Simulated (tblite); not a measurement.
Geometry relaxation of C2H11NSi2 (part 1 of 2)

- system: C2H11NSi2, SMILES CN(C)[SiH2][SiH3]
- method: GFN2-xTB geometry optimisation, gas phase (tblite 0.8.0)

It belongs to a series of runs on one base structure; here: constitutional isomer.

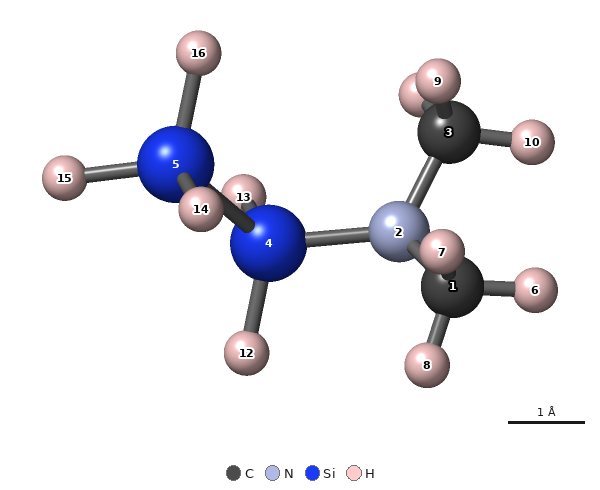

Figure 1. The input geometry (ball-and-stick view, seen at a tilt; atoms are numbered from 1 in the order of the input). Bond lengths as drawn: C–H 1.09 to 1.11 Å, C–N 1.46 to 1.48 Å, H–Si 1.47 to 1.49 Å, N–Si 1.73 Å and Si–Si 2.32 Å.

The input
```
{"job": {"kind": "relax", "xc": "GFN2-xTB", "basis": "xTB"}, "charge": 0, "multiplicity": 1}
C     -1.503600     0.998100    -0.438300
N     -0.927000    -0.314700    -0.187800
C     -1.223400    -0.716700     1.206100
Si     0.567000    -0.783800    -0.933900
Si     2.428900     0.312300    -0.080200
H     -2.577400     1.022800    -0.161300
H     -0.991500     1.793800     0.113900
H     -1.468900     1.256900    -1.500200
H     -0.678400    -0.105600     1.930200
H     -2.309000    -0.618300     1.415700
H     -0.985800    -1.767600     1.381700
H      0.417900    -0.526300    -2.376700
H      0.699000    -2.254200    -0.710700
H      2.300100     1.784400    -0.284500
H      3.669400    -0.129800    -0.770200
H      2.575100     0.057600     1.384700
```

The first line tells a small driver script what to run in tblite; the rest is the geometry in Å.

Run on 1 CPU thread, shared host.

Run as:
```bash
OMP_NUM_THREADS=1 python <driver script> task.json out
```

What the program printed
```
step      E/eV     max force
  0    -442.78636    1.235
  1    -442.82472    0.373
  2    -442.84646    0.367
  3    -442.86524    0.475
  4    -442.87942    0.279
  5    -442.88715    0.175
  6    -442.89132    0.159
  7    -442.89473    0.191
  8    -442.89899    0.249
  9    -442.90355    0.209
 10    -442.90691    0.119
 11    -442.90876    0.084
 12    -442.90984    0.083
 13    -442.91082    0.099
 14    -442.91170    0.067
 15    -442.91219    0.045
 16    -442.91243    0.034
 17    -442.91263    0.046
 18    -442.91289    0.056
 19    -442.91320    0.050
 20    -442.91350    0.046
 21    -442.91377    0.052
 22    -442.91406    0.069
 23    -442.91441    0.079
 24    -442.91474    0.061
 25    -442.91497    0.031
 26    -442.91514    0.032
 27    -442.91531    0.045
 28    -442.91556    0.057
 29    -442.91588    0.056
 30    -442.91628    0.063
 31    -442.91676    0.061
 32    -442.91727    0.074
 33    -442.91769    0.059
 34    -442.91793    0.033
 35    -442.91810    0.032
 36    -442.91830    0.059
 37    -442.91860    0.083
 38    -442.91893    0.075
 39    -442.91913    0.037
 40    -442.91919    0.020
 41    -442.91923    0.017
 42    -442.91927    0.026
 43    -442.91934    0.033
 44    -442.91941    0.028
 45    -442.91947    0.017
 46    -442.91951    0.018
 47    -442.91955    0.027
 48    -442.91959    0.028
 49    -442.91963    0.022
 50    -442.91966    0.021
 51    -442.91971    0.026
 52    -442.91979    0.027
 53    -442.91990    0.037
 54    -442.92000    0.032
 55    -442.92010    0.021
 56    -442.92018    0.026
 57    -442.92026    0.029
 58    -442.92033    0.021
 59    -442.92037    0.014
 60    -442.92040    0.017
 61    -442.92044    0.022
 62    -442.92049    0.021
 63    -442.92053    0.011
 64    -442.92054    0.010
```

Trajectory as extended XYZ (Å, eV, eV/Å), 30 of the 65 frames kept, from step=0 to step=64
```
16
Properties=species:S:1:pos:R:3:forces:R:3 step=0 energy=-442.78636
C    -1.5036    0.9981   -0.4383   -0.2850  -0.1030  -0.2420
N    -0.9270   -0.3147   -0.1878   -0.7480   0.0990   0.9780
C    -1.2234   -0.7167    1.2061   -0.2720  -0.0580  -0.6620
Si    0.5670   -0.7838   -0.9339    0.1990  -0.2260   0.1560
Si    2.4289    0.3123   -0.0802    0.0300   0.0440   0.0000
H    -2.5774    1.0228   -0.1613    0.5020  -0.1710   0.0330
H    -0.9915    1.7938    0.1139    0.0000  -0.0170   0.0900
H    -1.4689    1.2569   -1.5002    0.2240  -0.2180   0.0860
H    -0.6784   -0.1056    1.9302    0.0110   0.0420  -0.0050
H    -2.3090   -0.6183    1.4157    0.5010   0.1240  -0.2600
H    -0.9858   -1.7676    1.3817    0.2250   0.1450  -0.2410
H     0.4179   -0.5263   -2.3767   -0.1680  -0.0250   0.1130
H     0.6990   -2.2542   -0.7107   -0.2140   0.3600  -0.0550
H     2.3001    1.7844   -0.2845    0.1600  -0.3460   0.1530
H     3.6694   -0.1298   -0.7702   -0.2450   0.1810   0.2730
H     2.5751    0.0576    1.3847    0.0810   0.1700  -0.4180
16
Properties=species:S:1:pos:R:3:forces:R:3 step=2 energy=-442.84646
C    -1.5091    0.9958   -0.4422    0.1780  -0.0230   0.0660
N    -0.9448   -0.3135   -0.1661    0.1080  -0.0280  -0.3010
C    -1.2289   -0.7172    1.1918    0.1360   0.0180   0.1800
Si    0.5667   -0.7880   -0.9249   -0.2630   0.1600   0.2000
Si    2.4288    0.3135   -0.0805   -0.1250  -0.0460  -0.0510
H    -2.5630    1.0168   -0.1593   -0.0280  -0.0810   0.0790
H    -0.9929    1.7919    0.1160   -0.0480  -0.0510   0.0070
H    -1.4598    1.2479   -1.4993    0.1890  -0.2050  -0.0480
H    -0.6800   -0.1061    1.9281   -0.0660  -0.0460  -0.0630
H    -2.2948   -0.6135    1.4066   -0.0530   0.0890  -0.1010
H    -0.9770   -1.7623    1.3713    0.1720   0.0510  -0.2350
H     0.4109   -0.5275   -2.3714   -0.1610  -0.0290   0.1910
H     0.6905   -2.2421   -0.7125   -0.1840   0.0960  -0.0010
H     2.3064    1.7720   -0.2786    0.1230  -0.1240   0.1060
H     3.6609   -0.1230   -0.7600   -0.0720   0.1020   0.1540
H     2.5786    0.0642    1.3694    0.0940   0.1180  -0.1820
16
Properties=species:S:1:pos:R:3:forces:R:3 step=4 energy=-442.87942
C    -1.5036    0.9922   -0.4421    0.0730  -0.0050   0.0240
N    -0.9529   -0.3143   -0.1660    0.1480  -0.0210  -0.2360
C    -1.2255   -0.7162    1.1893    0.0730   0.0160   0.0760
Si    0.5519   -0.7808   -0.9072   -0.0170   0.1320  -0.1000
Si    2.4191    0.3104   -0.0849   -0.1910  -0.1020  -0.0910
H    -2.5535    1.0069   -0.1531   -0.1470  -0.0090  -0.0010
H    -0.9961    1.7878    0.1187    0.0450   0.0170   0.0230
H    -1.4401    1.2273   -1.5014    0.1020  -0.1040  -0.0350
H    -0.6841   -0.1081    1.9237    0.0620   0.0610   0.0520
H    -2.2878   -0.6043    1.3933   -0.2030  -0.0170   0.0170
H    -0.9585   -1.7562    1.3479    0.0970  -0.0780  -0.1060
H     0.3943   -0.5301   -2.3540   -0.1490   0.0030   0.1520
H     0.6711   -2.2272   -0.7135   -0.1540  -0.0860   0.0580
H     2.3194    1.7561   -0.2671    0.0570   0.1680   0.0350
H     3.6508   -0.1114   -0.7426    0.1160  -0.0110  -0.0110
H     2.5880    0.0770    1.3475    0.0900   0.0350   0.1420
16
Properties=species:S:1:pos:R:3:forces:R:3 step=7 energy=-442.89473
C    -1.5002    0.9906   -0.4418   -0.0410   0.0070  -0.0200
N    -0.9519   -0.3149   -0.1720   -0.0300   0.0260   0.1250
C    -1.2223   -0.7154    1.1886   -0.0290  -0.0160  -0.0300
Si    0.5475   -0.7749   -0.9075    0.0230  -0.1220  -0.0080
Si    2.4051    0.3050   -0.0913    0.1430   0.1010   0.0770
H    -2.5562    1.0015   -0.1532    0.0240   0.0240  -0.0890
H    -0.9934    1.7867    0.1217    0.0130  -0.0150  -0.0170
H    -1.4220    1.2094   -1.5044    0.0170   0.0070   0.0080
H    -0.6808   -0.1041    1.9247   -0.0020  -0.0110  -0.0310
H    -2.2940   -0.6037    1.3872    0.0760  -0.0900   0.0100
H    -0.9419   -1.7576    1.3279    0.0030   0.0270  -0.0080
H     0.3707   -0.5296   -2.3378   -0.1400   0.0490  -0.1090
H     0.6463   -2.2255   -0.7085   -0.1160  -0.0400   0.0460
H     2.3309    1.7616   -0.2580    0.0200   0.0420   0.0200
H     3.6544   -0.1066   -0.7346    0.0140  -0.0100  -0.0060
H     2.6001    0.0867    1.3475    0.0260   0.0200   0.0310
16
Properties=species:S:1:pos:R:3:forces:R:3 step=9 energy=-442.90355
C    -1.5008    0.9906   -0.4430    0.0560  -0.0180  -0.0130
N    -0.9501   -0.3130   -0.1687    0.0200   0.0100   0.0090
C    -1.2217   -0.7164    1.1876    0.0420  -0.0160   0.0230
Si    0.5480   -0.7814   -0.9124   -0.0730   0.0060   0.1120
Si    2.4080    0.3102   -0.0887    0.1620   0.1000   0.0860
H    -2.5596    1.0015   -0.1634    0.0620   0.0350  -0.0820
H    -0.9894    1.7851    0.1218   -0.0580  -0.0230  -0.0440
H    -1.4084    1.1986   -1.5061   -0.0190   0.0610   0.0020
H    -0.6775   -0.1016    1.9235   -0.0770  -0.0790  -0.0530
H    -2.2950   -0.6143    1.3862    0.1140  -0.0780   0.0190
H    -0.9308   -1.7578    1.3145   -0.0210   0.0430   0.0580
H     0.3392   -0.5238   -2.3371   -0.0850   0.0230  -0.0970
H     0.6167   -2.2319   -0.6991   -0.0660  -0.0270   0.0170
H     2.3404    1.7746   -0.2505    0.0090  -0.0820   0.0190
H     3.6616   -0.1059   -0.7320   -0.0560   0.0180   0.0230
H     2.6117    0.0945    1.3559   -0.0100   0.0250  -0.0780
16
Properties=species:S:1:pos:R:3:forces:R:3 step=11 energy=-442.90876
C    -1.4984    0.9896   -0.4450    0.0480  -0.0070  -0.0240
N    -0.9483   -0.3113   -0.1659    0.0230  -0.0160  -0.0560
C    -1.2193   -0.7181    1.1871    0.0390  -0.0210   0.0040
Si    0.5459   -0.7845   -0.9112   -0.0020   0.0750   0.0240
Si    2.4165    0.3176   -0.0836   -0.0120  -0.0210  -0.0090
H    -2.5585    1.0033   -0.1748    0.0310   0.0230  -0.0520
H    -0.9896    1.7834    0.1199   -0.0440   0.0210  -0.0190
H    -1.4001    1.1948   -1.5074   -0.0110   0.0690  -0.0250
H    -0.6788   -0.1034    1.9210   -0.0350  -0.0330   0.0240
H    -2.2903   -0.6256    1.3867    0.0220  -0.0490   0.0280
H    -0.9239   -1.7566    1.3089    0.0080  -0.0260   0.0800
H     0.3135   -0.5191   -2.3398   -0.0210  -0.0150   0.0440
H     0.5930   -2.2373   -0.6918   -0.0290   0.0190  -0.0030
H     2.3473    1.7795   -0.2444    0.0050  -0.0470   0.0080
H     3.6641   -0.1045   -0.7293   -0.0160   0.0130   0.0040
H     2.6192    0.1012    1.3581   -0.0060   0.0150  -0.0300
16
Properties=species:S:1:pos:R:3:forces:R:3 step=13 energy=-442.91082
C    -1.4952    0.9889   -0.4476   -0.0140   0.0190  -0.0270
N    -0.9473   -0.3117   -0.1670   -0.0140  -0.0080   0.0040
C    -1.2166   -0.7203    1.1866   -0.0090  -0.0220  -0.0090
Si    0.5458   -0.7815   -0.9091    0.0530   0.0020  -0.0380
Si    2.4190    0.3187   -0.0824   -0.0680  -0.0580  -0.0420
H    -2.5555    1.0055   -0.1819   -0.0090   0.0010  -0.0300
H    -0.9926    1.7844    0.1180    0.0010   0.0350   0.0050
H    -1.3988    1.1989   -1.5093    0.0190   0.0390  -0.0270
H    -0.6816   -0.1063    1.9219    0.0140   0.0120   0.0470
H    -2.2866   -0.6324    1.3888   -0.0230  -0.0320   0.0110
H    -0.9217   -1.7578    1.3134    0.0330  -0.0390   0.0430
H     0.3051   -0.5187   -2.3385    0.0020  -0.0150   0.0640
H     0.5848   -2.2370   -0.6902   -0.0110   0.0550  -0.0090
H     2.3494    1.7775   -0.2423    0.0020   0.0110  -0.0010
H     3.6634   -0.1032   -0.7283    0.0220  -0.0020  -0.0160
H     2.6206    0.1040    1.3565    0.0020   0.0030   0.0250
16
Properties=species:S:1:pos:R:3:forces:R:3 step=15 energy=-442.91219
C    -1.4932    0.9897   -0.4509   -0.0270   0.0200  -0.0030
N    -0.9467   -0.3123   -0.1681   -0.0160   0.0160   0.0390
C    -1.2147   -0.7232    1.1865   -0.0200  -0.0050   0.0140
Si    0.5477   -0.7793   -0.9092   -0.0050  -0.0320  -0.0090
Si    2.4177    0.3166   -0.0835   -0.0060  -0.0160  -0.0100
H    -2.5541    1.0072   -0.1896   -0.0270  -0.0090  -0.0180
H    -0.9950    1.7870    0.1167    0.0120   0.0130   0.0030
H    -1.3959    1.2041   -1.5125    0.0360   0.0050  -0.0040
H    -0.6832   -0.1081    1.9249    0.0100   0.0080   0.0120
H    -2.2850   -0.6401    1.3908   -0.0180  -0.0220  -0.0080
H    -0.9174   -1.7607    1.3188    0.0340   0.0020  -0.0020
H     0.2977   -0.5190   -2.3340    0.0120  -0.0020   0.0050
H     0.5768   -2.2338   -0.6892    0.0100   0.0310  -0.0080
H     2.3514    1.7765   -0.2404   -0.0050   0.0040  -0.0080
H     3.6643   -0.1023   -0.7284    0.0140  -0.0060  -0.0150
H     2.6221    0.1066    1.3566   -0.0050  -0.0060   0.0110
16
Properties=species:S:1:pos:R:3:forces:R:3 step=18 energy=-442.91289
C    -1.4944    0.9919   -0.4521    0.0130  -0.0060   0.0160
N    -0.9473   -0.3104   -0.1651    0.0090   0.0120  -0.0070
C    -1.2152   -0.7246    1.1887    0.0100   0.0130   0.0100
Si    0.5462   -0.7802   -0.9092   -0.0310   0.0390   0.0250
Si    2.4174    0.3146   -0.0847    0.0220   0.0090   0.0080
H    -2.5569    1.0071   -0.1960   -0.0030   0.0070  -0.0190
H    -0.9952    1.7893    0.1163   -0.0240  -0.0020   0.0000
H    -1.3895    1.2061   -1.5138    0.0190  -0.0100   0.0210
H    -0.6835   -0.1083    1.9273   -0.0260  -0.0030   0.0030
H    -2.2867   -0.6469    1.3909    0.0010  -0.0190   0.0040
H    -0.9109   -1.7611    1.3200    0.0120   0.0240  -0.0100
H     0.2944   -0.5191   -2.3320    0.0090   0.0030  -0.0210
H     0.5733   -2.2307   -0.6891    0.0130  -0.0370   0.0010
H     2.3521    1.7763   -0.2403   -0.0060  -0.0220  -0.0090
H     3.6661   -0.1024   -0.7299   -0.0100  -0.0020  -0.0030
H     2.6225    0.1073    1.3575   -0.0090  -0.0080  -0.0190
16
Properties=species:S:1:pos:R:3:forces:R:3 step=20 energy=-442.91350
C    -1.4953    0.9941   -0.4521    0.0170  -0.0110   0.0110
N    -0.9481   -0.3071   -0.1612    0.0100  -0.0070  -0.0250
C    -1.2157   -0.7250    1.1915    0.0120   0.0140  -0.0120
Si    0.5426   -0.7785   -0.9073    0.0210   0.0270  -0.0010
Si    2.4188    0.3128   -0.0855   -0.0070  -0.0020  -0.0040
H    -2.5601    1.0076   -0.2042    0.0150   0.0190  -0.0130
H    -0.9977    1.7920    0.1161   -0.0400   0.0050   0.0230
H    -1.3814    1.2081   -1.5131    0.0030  -0.0190   0.0200
H    -0.6860   -0.1085    1.9306   -0.0380   0.0170   0.0190
H    -2.2882   -0.6556    1.3913    0.0090  -0.0100   0.0150
H    -0.9033   -1.7592    1.3214    0.0010   0.0160  -0.0150
H     0.2939   -0.5192   -2.3319    0.0040   0.0040  -0.0040
H     0.5730   -2.2297   -0.6897    0.0060  -0.0310   0.0050
H     2.3514    1.7735   -0.2416   -0.0030  -0.0060  -0.0100
H     3.6670   -0.1030   -0.7322   -0.0100  -0.0050   0.0000
H     2.6212    0.1067    1.3566   -0.0010  -0.0110  -0.0110
16
Properties=species:S:1:pos:R:3:forces:R:3 step=22 energy=-442.91406
C    -1.4951    0.9954   -0.4515   -0.0010   0.0010  -0.0040
N    -0.9482   -0.3046   -0.1589    0.0070  -0.0130  -0.0010
C    -1.2155   -0.7245    1.1933   -0.0020   0.0010  -0.0140
Si    0.5410   -0.7758   -0.9057    0.0460  -0.0430  -0.0290
Si    2.4198    0.3109   -0.0866   -0.0200  -0.0060  -0.0110
H    -2.5618    1.0094   -0.2125    0.0090   0.0090  -0.0010
H    -1.0029    1.7950    0.1179   -0.0280   0.0100   0.0430
H    -1.3738    1.2089   -1.5112    0.0010  -0.0110  -0.0050
H    -0.6913   -0.1074    1.9350   -0.0300   0.0350   0.0170
H    -2.2886   -0.6643    1.3927    0.0090   0.0010   0.0060
H    -0.8962   -1.7564    1.3218    0.0040  -0.0010  -0.0120
H     0.2944   -0.5191   -2.3322    0.0000   0.0050   0.0140
H     0.5736   -2.2303   -0.6902   -0.0010   0.0180   0.0010
H     2.3505    1.7703   -0.2437    0.0010   0.0170  -0.0100
H     3.6670   -0.1039   -0.7344   -0.0020  -0.0090  -0.0010
H     2.6198    0.1051    1.3549    0.0080  -0.0130   0.0050
16
Properties=species:S:1:pos:R:3:forces:R:3 step=24 energy=-442.91474
C    -1.4945    0.9969   -0.4507   -0.0070   0.0090  -0.0120
N    -0.9472   -0.3024   -0.1568    0.0130   0.0040   0.0220
C    -1.2149   -0.7236    1.1948   -0.0060  -0.0110   0.0030
Si    0.5417   -0.7753   -0.9057    0.0070  -0.0580  -0.0170
Si    2.4198    0.3088   -0.0885   -0.0030   0.0060  -0.0020
H    -2.5635    1.0122   -0.2230   -0.0010  -0.0190   0.0100
H    -1.0117    1.7991    0.1235   -0.0070  -0.0060   0.0360
H    -1.3639    1.2082   -1.5090    0.0020   0.0160  -0.0230
H    -0.7006   -0.1031    1.9413   -0.0160   0.0290  -0.0110
H    -2.2887   -0.6750    1.3948    0.0020   0.0090  -0.0190
H    -0.8868   -1.7526    1.3206    0.0090  -0.0120   0.0090
H     0.2938   -0.5182   -2.3317   -0.0020   0.0040   0.0110
H     0.5733   -2.2306   -0.6903   -0.0040   0.0310  -0.0020
H     2.3497    1.7679   -0.2468    0.0030   0.0180  -0.0070
H     3.6667   -0.1057   -0.7369   -0.0010  -0.0100   0.0000
H     2.6191    0.1024    1.3530    0.0100  -0.0110   0.0040
16
Properties=species:S:1:pos:R:3:forces:R:3 step=26 energy=-442.91514
C    -1.4942    0.9981   -0.4507    0.0040  -0.0010  -0.0010
N    -0.9454   -0.3008   -0.1548    0.0150   0.0130   0.0050
C    -1.2146   -0.7235    1.1958    0.0030  -0.0020   0.0050
Si    0.5422   -0.7776   -0.9065   -0.0210   0.0110   0.0120
Si    2.4197    0.3080   -0.0897    0.0060   0.0100   0.0020
H    -2.5645    1.0126   -0.2285    0.0000  -0.0320   0.0050
H    -1.0173    1.8008    0.1290   -0.0020  -0.0200   0.0110
H    -1.3580    1.2085   -1.5089    0.0020   0.0280  -0.0020
H    -0.7069   -0.0989    1.9441   -0.0080   0.0120  -0.0210
H    -2.2888   -0.6807    1.3947   -0.0060   0.0050  -0.0300
H    -0.8808   -1.7510    1.3201    0.0070  -0.0010   0.0250
H     0.2928   -0.5173   -2.3308   -0.0030   0.0010  -0.0030
H     0.5724   -2.2299   -0.6901   -0.0030  -0.0140   0.0010
H     2.3497    1.7678   -0.2489    0.0040   0.0030  -0.0040
H     3.6666   -0.1074   -0.7382   -0.0050  -0.0070   0.0020
H     2.6196    0.1003    1.3522    0.0080  -0.0060  -0.0080
16
Properties=species:S:1:pos:R:3:forces:R:3 step=29 energy=-442.91588
C    -1.4935    0.9998   -0.4509    0.0010  -0.0160   0.0250
N    -0.9403   -0.2964   -0.1507   -0.0130  -0.0200  -0.0350
C    -1.2143   -0.7235    1.1975   -0.0020   0.0250  -0.0160
Si    0.5412   -0.7796   -0.9063    0.0250   0.0460   0.0050
Si    2.4200    0.3080   -0.0916   -0.0020  -0.0080  -0.0060
H    -2.5657    1.0067   -0.2363   -0.0010  -0.0270  -0.0100
H    -1.0272    1.8002    0.1404    0.0010  -0.0020  -0.0140
H    -1.3488    1.2155   -1.5082    0.0010   0.0160   0.0540
H    -0.7190   -0.0893    1.9453    0.0050  -0.0030   0.0070
H    -2.2900   -0.6889    1.3885   -0.0130  -0.0100  -0.0230
H    -0.8703   -1.7481    1.3254   -0.0050   0.0380   0.0220
H     0.2919   -0.5159   -2.3300   -0.0060  -0.0040  -0.0050
H     0.5715   -2.2310   -0.6901   -0.0060  -0.0300   0.0030
H     2.3500    1.7679   -0.2535    0.0080  -0.0090   0.0040
H     3.6653   -0.1116   -0.7402    0.0000  -0.0010  -0.0010
H     2.6216    0.0952    1.3493    0.0060   0.0060  -0.0070
16
Properties=species:S:1:pos:R:3:forces:R:3 step=31 energy=-442.91676
C    -1.4926    1.0009   -0.4489   -0.0160  -0.0130   0.0250
N    -0.9348   -0.2920   -0.1475   -0.0310  -0.0450  -0.0280
C    -1.2141   -0.7213    1.1988   -0.0170   0.0250  -0.0180
Si    0.5418   -0.7787   -0.9052    0.0470  -0.0290  -0.0270
Si    2.4207    0.3070   -0.0949    0.0060  -0.0160  -0.0070
H    -2.5676    0.9964   -0.2492   -0.0110  -0.0120  -0.0110
H    -1.0413    1.7998    0.1549    0.0060   0.0140  -0.0060
H    -1.3351    1.2269   -1.5022    0.0020   0.0020   0.0550
H    -0.7359   -0.0764    1.9482    0.0060  -0.0020   0.0150
H    -2.2927   -0.7023    1.3782   -0.0030  -0.0130  -0.0120
H    -0.8555   -1.7401    1.3350   -0.0110   0.0500   0.0070
H     0.2906   -0.5145   -2.3293   -0.0040  -0.0090   0.0050
H     0.5702   -2.2341   -0.6902   -0.0080   0.0340  -0.0060
H     2.3509    1.7663   -0.2598    0.0130  -0.0060   0.0120
H     3.6635   -0.1176   -0.7435    0.0150   0.0020  -0.0120
H     2.6245    0.0886    1.3442    0.0070   0.0180   0.0070
```

The GFN2-xTB geometry optimisation behind this (16 atoms in its input) needed 0.39 s of wall time on one thread of Arm Neoverse V1, with a peak memory of 0.18 GiB. The machine was shared with other jobs, which can slow a run.
